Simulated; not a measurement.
Pd: single-point calculation

System: Pd (Fm-3m, 8 atoms in the cell).
Method: DFT, PBE, all-electron LAPW, scalar-relativistic, no spin polarisation.

The structure was built on a prototype by a generator; it need not be a known phase. It belongs to a series of runs on one base structure; here: ground state by LAPW. Figures and captions count atoms from 1; the log counts them from 0 in places.

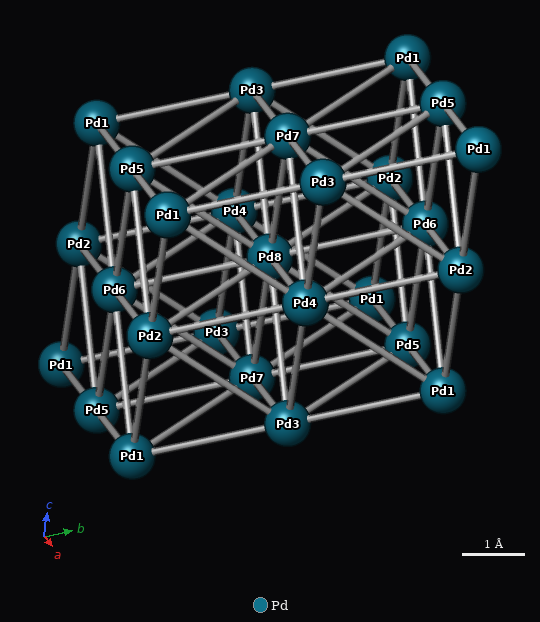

Fig. 1: The input geometry (ball-and-stick view of the cell of the calculation, seen slightly off an axis; atoms are numbered from 1 in the order of the input). An atom can appear more than once, as a periodic image.

Input file:
```yaml
crystal:
  lattice:
    - [0.0, 3.9469666398, 3.9469666398]
    - [3.9469666398, 0.0, 3.9469666398]
    - [3.9469666398, 3.9469666398, 0.0]
  atoms:
    - { symbol: Pd, position: [0.0, 0.0, 0.0] }
    - { symbol: Pd, position: [0.0, 0.0, 0.5] }
    - { symbol: Pd, position: [0.0, 0.5, 0.0] }
    - { symbol: Pd, position: [0.0, 0.5, 0.5] }
    - { symbol: Pd, position: [0.5, 0.0, 0.0] }
    - { symbol: Pd, position: [0.5, 0.0, 0.5] }
    - { symbol: Pd, position: [0.5, 0.5, 0.0] }
    - { symbol: Pd, position: [0.5, 0.5, 0.5] }
kpoints:
  mp_grid: { grid: [6, 6, 6] }
scf:
  occupations: { method: fermi_dirac, width: 0.0816 }
hamiltonian:
  xc: pbe
  pseudopotentials: { kind: all_electron, lapw: { basis_error: 0.001 } }
output:
  forces: true
  stress: true
  eigenvalues: true
```

Hardware: 2 threads of AMD EPYC (Zen 3), 192 GiB of memory available, shared host.

Launch command:
```bash
dft run input.yaml --threads 2 --pin off --max-ram 5120MiB --backend cpu --events-out ev --progress --plain --runs-dir out
```

What the program printed:
```
LAPW: plane waves up to 8.234 Å⁻¹, error target 1.0e-3 eV per atom; small_component_spin mean_spin; Pd in spheres of 1.395 Å, 28 of its electrons in bands, Dirac shells [] (how accurate: hamiltonian.pseudopotentials.lapw.basis_error, Limitations)
Engine: dft, x86_64-unknown-linux-gnu
Pseudopotentials: kind: all_electron
Pseudopotential: Pd, LAPW, valence charge 28, lapw/all_electron/scalar/gaussian/Pd, Koelling and Harmon's equation, gaussian nucleus
Functional definition: PBE
  parameter kappa = 0.804
  parameter beta = 0.06672455060314922
  exchange = pbe_x(kappa = kappa, mu = beta*pi^2/3)
  correlation = pbe_c(beta = beta)
Crystal: 8 atoms, lattice volume = 122.976 Å³
Basis set: ecut = 258.2926314821791 eV, 1211 PW (Γ), exchange–correlation at level 2
Bands: 135, of which v1, the nominal top of the filled ones, is band 112 counted from 1 (111 counted from 0)
Symmetry: 384 space group operations
Space group: Fm-3m (ITA 225), of the structure as read, at distance tolerance 5.0e-5 Å
k-points: 16 of 216
Non-local potential: Pd, projectors of the file, none
Initial density: superposition of atomic densities (chi_scale 0.1, normalization cell)
Initial wavefunctions: plane waves of lowest kinetic energy (no species holds an atomic orbital)
Functional: x = pbe(κ = 0.804, μ = 0.2195149727645171), c = pbe(β = 0.06672455060314922)
iter 1 solved again at ethr=7.20e-4 eV; its pass at ethr=1.00e-1 eV (dr2=1.61e0 eV) is discarded
SCF iter   1: F=—  HF=-1098461.131450 eV  |F-HF|=—  |Δ(HF+E_count)|=         —  Δρ=4.78e-2  dr2=1.62e0  ethr=7.20e-4  ⟨swp⟩=2.1  Hψ=13505  notcnv=0
preconditioner: auto → LDOS  [metal: Δε(μ)=0.002 eV  Ē_g=10.828 eV  σ=0.082 eV  W_gap=0.01  n_scr=58 (ndim 8)  ℏωp=29.9 eV  f_vac=0.011  D(μ)=16.09/eV (n_scr^D=258)  β→1.0]
SCF iter   2: F=—  HF=-1098470.229394 eV  |F-HF|=—  |Δ(HF+E_count)|=    9.10e0  Δρ=3.37e-2  dr2=8.12e-1  ethr=7.20e-4  ⟨swp⟩=3.0  Hψ=6650  notcnv=0
preconditioner: auto → Kerker (q_TF=auto, 3.015 Å⁻¹)  [metal: Δε(μ)=0.011 eV  Ē_g=12.406 eV  σ=0.082 eV  W_gap=0.03  n_scr=58 (ndim 8)  ℏωp=29.9 eV  f_vac=0.000  D(μ)=15.67/eV (n_scr^D=258)  β→0.5]
iter 3 solved again at ethr=4.07e-6 eV; its pass at ethr=3.62e-4 eV (dr2=9.12e-3 eV) is discarded
SCF iter   3: F=—  HF=-1098454.631350 eV  |F-HF|=—  |Δ(HF+E_count)|=    1.56e1  Δρ=5.47e-3  dr2=9.11e-3  ethr=4.07e-6  ⟨swp⟩=2.0  Hψ=11043  notcnv=0
SCF iter   4: F=—  HF=-1098453.660795 eV  |F-HF|=—  |Δ(HF+E_count)|=   9.71e-1  Δρ=3.33e-3  dr2=1.20e-2  ethr=4.07e-6  ⟨swp⟩=3.0  Hψ=7247  notcnv=0
SCF iter   5: F=—  HF=-1098453.660559 eV  |F-HF|=—  |Δ(HF+E_count)|=         —  Δρ=1.68e-3  dr2=3.77e-3  ethr=4.07e-6  ⟨swp⟩=3.0  Hψ=6305  notcnv=0
the basis was enlarged: its passes take 796.3 KiB over the memory plan, 2 of 2 planned eigensolver slots
SCF iter   6: F=—  HF=-1098453.661096 eV  |F-HF|=—  |Δ(HF+E_count)|=   5.37e-4  Δρ=3.55e-4  dr2=1.47e-4  ethr=1.68e-6  ⟨swp⟩=2.0  Hψ=6265  notcnv=0
SCF iter   7: F=—  HF=-1098453.661097 eV  |F-HF|=—  |Δ(HF+E_count)|=   6.18e-7  Δρ=8.36e-5  dr2=6.88e-6  ethr=6.55e-8  ⟨swp⟩=2.0  Hψ=6265  notcnv=0
SCF iter   8: F=—  HF=-1098453.661094 eV  |F-HF|=—  |Δ(HF+E_count)|=   2.74e-6  Δρ=2.62e-5  dr2=6.26e-7  ethr=3.07e-9  ⟨swp⟩=2.0  Hψ=6265  notcnv=0
SCF iter   9: F=-1098453.661094 eV  HF=-1098453.661094 eV  |F-HF|=6.75e-9  |Δ(HF+E_count)|=   1.25e-7  Δρ=4.60e-6  dr2=2.17e-8  ethr=2.80e-10  ⟨swp⟩=2.5  Hψ=6273  notcnv=0
SCF 1 converged in 9 iterations: F = -1098453.661094 eV  dr2 = 2.17e-8
```

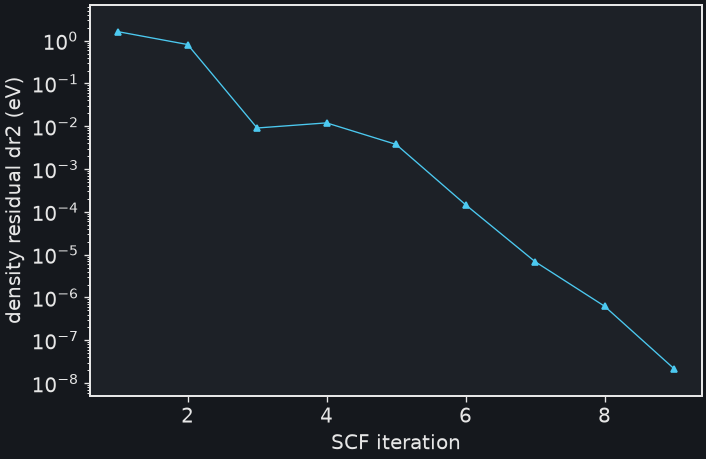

Fig. 2: Convergence of the self-consistent field: density residual dr2 against the SCF iteration. The residual falls almost steadily, with no more than small rises.

```
SCF converged after 9 iterations
Free energy (F): -1098453.661094 eV
Harris-Foulkes:  -1098453.661094 eV  (|F-HF|=6.75e-9)
Internal energy: -1098453.282953 eV  (E = F + TS)
E sigma→0 (E₀):  -1098453.472024 eV
Entropy (-TS):   -0.378141 eV (-47.268 meV/atom)
Fermi energy:    20.345037 eV
--- Per-component energies (eV) ---
  E_band       = -25304.633327
  E_kinetic    = 1146368.566983
  E_xc         = -31379.706208
  E_electrostatic = -2213442.143728  (all electrons and nuclei)
  E_smearing   = -0.378141  (= −TS)
  E_closure    = 0.000000  (closes the sum)
  E_atoms      = -1098423.696674  (free atoms, spherical and without spin; not in F)
  Σ components = -1098453.661094   (vs F -1098453.661094, Δ=0.00e0)
  Basis errors (estimates in eV, not in F): energy 2.0e-4 per atom: plane waves 1.7e-4 (1.2e-4 summed), levels above the bands 5.2e-83, relativity 7.1e-8, radial functions 3.1e-5, core shells 3.5e-8; eigenvalues (radial functions only) 8.8e-7; not estimated: angular momenta, meshes, grids; target (lapw.basis_error) 1.0e-3; muffin-tin radii Pd 1.395 Å
--- Forces (eV/Å), atoms counted from 1 ---
  atom   1  Pd     0.00000000    -0.00000000     0.00000000
  atom   2  Pd     0.00000000     0.00000000     0.00000000
  atom   3  Pd     0.00000000     0.00000000     0.00000000
  atom   4  Pd     0.00000000     0.00000000     0.00000000
  atom   5  Pd     0.00000000     0.00000000    -0.00000000
  atom   6  Pd     0.00000000     0.00000000     0.00000000
  atom   7  Pd     0.00000000     0.00000000     0.00000000
  atom   8  Pd     0.00000000     0.00000000    -0.00000000
  max |Σ_I F_I| component: 9.58e-30 eV/Å
--- Stress (GPa, compression-positive) ---
       -0.557209      -0.000000      -0.000000
       -0.000000      -0.557209      -0.000000
       -0.000000      -0.000000      -0.557209
  P = ⅓ Tr σ = -0.5572 GPa (-5.572 kbar)
--- Band table (eV; the first three rows and the last of 16) ---
  k-point 0: bands = ["-303.8878", "-303.8878", "-303.8878", "-303.8878", "-303.8878", "-303.8878", "-303.8878", "-303.8878", "-303.8878", "-303.8878", "-303.8878", "-303.8878", "-303.8878", "-303.8878", "-303.8878", "-303.8878", "-303.8878", "-303.8878", "-303.8878", "-303.8878", "-303.8878", "-303.8878", "-303.8878", "-303.8878", "-303.8676", "-303.8676", "-303.8676", "-303.8676", "-303.8676", "-303.8676", "-303.8676", "-303.8676", "-303.8676", "-303.8676", "-303.8676", "-303.8676", "-303.8676", "-303.8676", "-303.8676", "-303.8676", "-63.6589", "-63.6138", "-63.6138", "-63.6138", "-63.6138", "-63.5990", "-63.5990", "-63.5990", "-29.5422", "-29.5422", "-29.5422", "-29.5422", "-29.5235", "-29.5235", "-29.5235", "-29.3215", "-29.3215", "-29.3215", "-29.3215", "-29.3215", "-29.3215", "-29.2397", "-29.2397", "-29.2397", "-29.2397", "-29.2397", "-29.2397", "-29.2397", "-29.2397", "-29.1884", "-29.1884", "-29.1884", "13.5129", "15.2871", "15.2871", "15.2871", "15.3573", "15.3573", "15.3573", "15.3573", "15.5581", "15.5581", "15.5581", "17.6438", "17.6438", "17.6438", "17.6438", "17.6438", "17.6438", "17.6438", "17.6438", "17.6865", "17.6865", "17.6865", "19.1924", "19.1924", "20.2899", "20.2899", "20.2899", "20.3183", "20.3183", "20.3183", "20.3183", "20.3183", "20.3183", "20.3183", "20.3183", "20.6126", "20.6126", "20.6126", "20.6126", "20.6126", "20.6126", "21.4446", "21.4446", "21.4446", "21.4446", "23.6941", "23.6941", "23.6941", "27.3426", "27.3426", "27.3426", "27.3426", "30.6891", "30.6891", "30.6891", "33.3011", "33.3011", "33.3011", "33.3011", "33.3011", "33.3011", "36.7304", "36.7304"]
  k-point 1: bands = ["-303.8878", "-303.8878", "-303.8878", "-303.8878", "-303.8878", "-303.8878", "-303.8878", "-303.8878", "-303.8878", "-303.8878", "-303.8878", "-303.8878", "-303.8878", "-303.8878", "-303.8878", "-303.8878", "-303.8878", "-303.8878", "-303.8878", "-303.8878", "-303.8878", "-303.8878", "-303.8878", "-303.8878", "-303.8676", "-303.8676", "-303.8676", "-303.8676", "-303.8676", "-303.8676", "-303.8676", "-303.8676", "-303.8676", "-303.8676", "-303.8676", "-303.8676", "-303.8676", "-303.8676", "-303.8676", "-303.8676", "-63.6559", "-63.6169", "-63.6128", "-63.6128", "-63.6128", "-63.6000", "-63.6000", "-63.6000", "-29.5322", "-29.5322", "-29.5322", "-29.5189", "-29.5119", "-29.5119", "-29.5119", "-29.3292", "-29.3292", "-29.3292", "-29.3160", "-29.3160", "-29.3160", "-29.2543", "-29.2543", "-29.2543", "-29.2452", "-29.2452", "-29.2452", "-29.2363", "-29.2363", "-29.2125", "-29.1919", "-29.1919", "13.7546", "15.3987", "15.4226", "15.4226", "15.4226", "15.5195", "15.5195", "15.5195", "15.6839", "15.6839", "15.6839", "17.5229", "17.5229", "17.5229", "17.6068", "17.6977", "17.6977", "17.7663", "17.7663", "17.7911", "17.7911", "17.7911", "19.1567", "19.1567", "19.4275", "19.4275", "19.4275", "20.0720", "20.0720", "20.0720", "20.1162", "20.1162", "20.1162", "20.1584", "20.1584", "20.3288", "20.3288", "20.3288", "20.4327", "20.5307", "20.5307", "20.5307", "22.3218", "22.3218", "22.3218", "23.8934", "23.8934", "23.8934", "27.5238", "27.5238", "27.5238", "28.7041", "31.1707", "31.1707", "31.1707", "32.5793", "32.5793", "32.5793", "33.7731", "33.7731", "33.7731", "36.8552", "36.8552"]
  k-point 2: bands = ["-303.8878", "-303.8878", "-303.8878", "-303.8878", "-303.8878", "-303.8878", "-303.8878", "-303.8878", "-303.8878", "-303.8878", "-303.8878", "-303.8878", "-303.8878", "-303.8878", "-303.8878", "-303.8878", "-303.8878", "-303.8878", "-303.8878", "-303.8878", "-303.8878", "-303.8878", "-303.8878", "-303.8878", "-303.8676", "-303.8676", "-303.8676", "-303.8676", "-303.8676", "-303.8676", "-303.8676", "-303.8676", "-303.8676", "-303.8676", "-303.8676", "-303.8676", "-303.8676", "-303.8676", "-303.8676", "-303.8676", "-63.6477", "-63.6251", "-63.6101", "-63.6101", "-63.6101", "-63.6027", "-63.6027", "-63.6027", "-29.5069", "-29.5069", "-29.5069", "-29.4876", "-29.4876", "-29.4876", "-29.4549", "-29.3426", "-29.3426", "-29.3426", "-29.3011", "-29.3011", "-29.3011", "-29.2918", "-29.2918", "-29.2918", "-29.2780", "-29.2602", "-29.2602", "-29.2602", "-29.2269", "-29.2269", "-29.2013", "-29.2013", "14.4119", "15.4411", "15.7381", "15.7381", "15.7381", "15.8904", "15.8904", "15.8904", "16.0957", "16.0957", "16.0957", "17.2403", "17.2403", "17.2403", "17.4692", "17.8341", "17.8341", "17.9279", "17.9279", "18.2132", "18.2132", "18.2132", "18.3581", "18.3581", "18.3581", "18.7564", "19.0034", "19.0034", "19.0034", "19.1345", "19.1345", "19.5552", "19.5552", "19.5552", "19.7612", "19.7612", "20.3583", "20.3583", "20.3583", "20.4542", "20.4542", "20.4542", "23.3452", "23.3452", "23.3452", "24.0871", "24.0871", "24.0871", "28.1496", "28.1496", "28.1496", "30.8547", "30.8547", "30.8547", "31.4544", "32.7365", "32.7365", "32.7365", "35.0446", "35.0446", "35.0446", "36.4201", "36.4201"]
  k-point 15: bands = ["-303.8878", "-303.8878", "-303.8878", "-303.8878", "-303.8878", "-303.8878", "-303.8878", "-303.8878", "-303.8878", "-303.8878", "-303.8878", "-303.8878", "-303.8878", "-303.8878", "-303.8878", "-303.8878", "-303.8878", "-303.8878", "-303.8878", "-303.8878", "-303.8878", "-303.8878", "-303.8878", "-303.8878", "-303.8676", "-303.8676", "-303.8676", "-303.8676", "-303.8676", "-303.8676", "-303.8676", "-303.8676", "-303.8676", "-303.8676", "-303.8676", "-303.8676", "-303.8676", "-303.8676", "-303.8676", "-303.8676", "-63.6269", "-63.6269", "-63.6214", "-63.6214", "-63.6064", "-63.6064", "-63.6009", "-63.6009", "-29.4487", "-29.4487", "-29.4356", "-29.4356", "-29.4160", "-29.4160", "-29.4119", "-29.4119", "-29.3813", "-29.3813", "-29.3798", "-29.3798", "-29.3029", "-29.3029", "-29.2974", "-29.2974", "-29.2665", "-29.2665", "-29.2664", "-29.2664", "-29.2441", "-29.2441", "-29.2329", "-29.2329", "15.8775", "15.8775", "16.4017", "16.4017", "16.4620", "16.4620", "16.6256", "16.6256", "16.7366", "16.7366", "16.8705", "16.8705", "17.0897", "17.0897", "17.1087", "17.1087", "17.1942", "17.1942", "17.2052", "17.2052", "17.5660", "17.5660", "18.0078", "18.0078", "18.8531", "18.8531", "18.8854", "18.8854", "18.9149", "18.9149", "18.9217", "18.9217", "19.1047", "19.1047", "19.2092", "19.2092", "19.6868", "19.6868", "20.1038", "20.1038", "20.3169", "20.3169", "21.2065", "21.2065", "24.3808", "24.3808", "26.7841", "26.7841", "29.5850", "29.5850", "31.0112", "31.0112", "31.0420", "31.0420", "31.6147", "31.6147", "33.7563", "33.7563", "34.1163", "34.1163", "34.8082", "34.8082", "36.0958"]
```

Results in brief:

| quantity | value |
| --- | --- |
| outcome | converged |
| space group (tolerance 0.01 Å) | Fm-3m (225) |
| electrons in bands (core shells apart) | 224 |
| free energy | −1098453.6611 eV |
| Fermi energy | 20.345 eV |
| pressure | −0.56 GPa |
| largest force (length of the vector) | under 0.001 eV/Å |
| wall time | 47 s (CPU time 93 s) |
| peak memory | 0.99 GiB |
